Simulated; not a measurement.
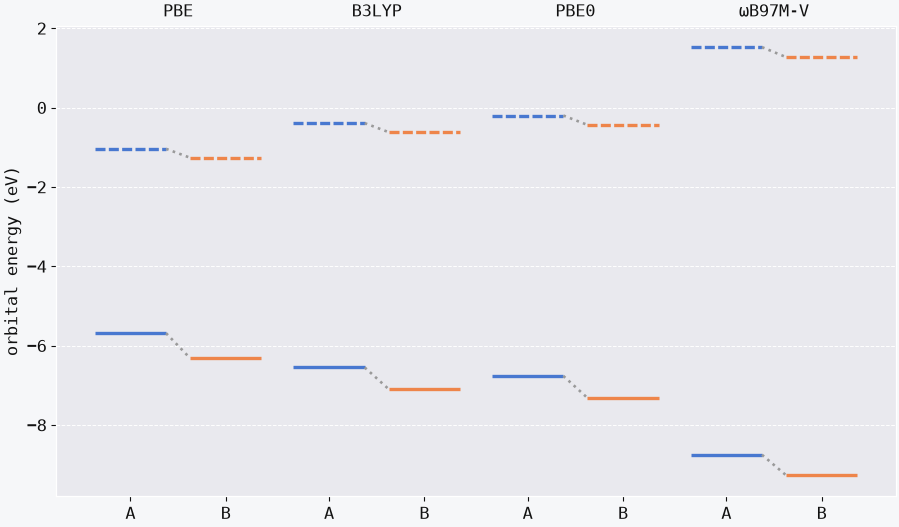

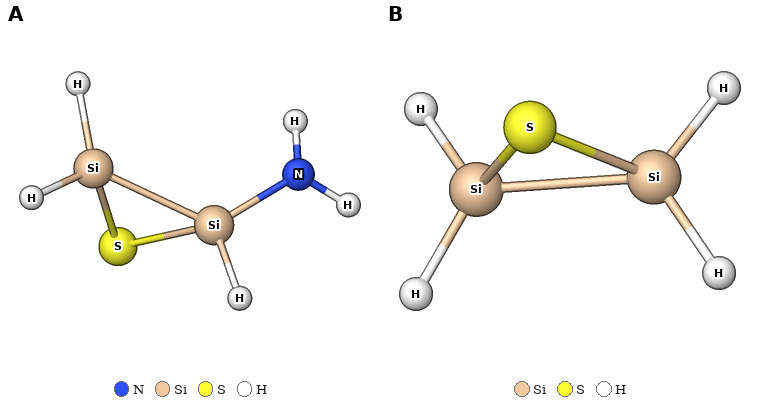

One change: A, Si₂NH₅S (SMILES N[Si@H]1[SiH2]S1), becomes B, Si₂H₄S (SMILES [SiH2]1[SiH2]S1). NH₂ on Si is replaced by H. HOMO (solid) and LUMO (dashed) computed in def2-TZVPP at PBE0-D4/def2-TZVP geometries, both minima by their frequencies, gas phase. Empty levels above zero depend strongly on the basis.

What does the change do to HOMO and LUMO?

Answer. PBE: the HOMO falls by 0.63 eV, the LUMO falls by 0.22 eV, and the separation goes from 4.65 to 5.05 eV. B3LYP: the HOMO falls by 0.54 eV, the LUMO falls by 0.23 eV, and the separation goes from 6.16 to 6.48 eV. PBE0: the HOMO falls by 0.55 eV, the LUMO falls by 0.23 eV, and the separation goes from 6.56 to 6.88 eV. ωB97M-V: the HOMO falls by 0.51 eV, the LUMO falls by 0.25 eV, and the separation goes from 10.27 to 10.54 eV.

Do the functionals agree on the effect?

Answer. They agree on the direction for both levels; the HOMO shift lies between −0.63 and −0.51 eV and the LUMO shift between −0.25 and −0.22 eV, while the separations themselves differ by up to 5.6 eV between functionals.
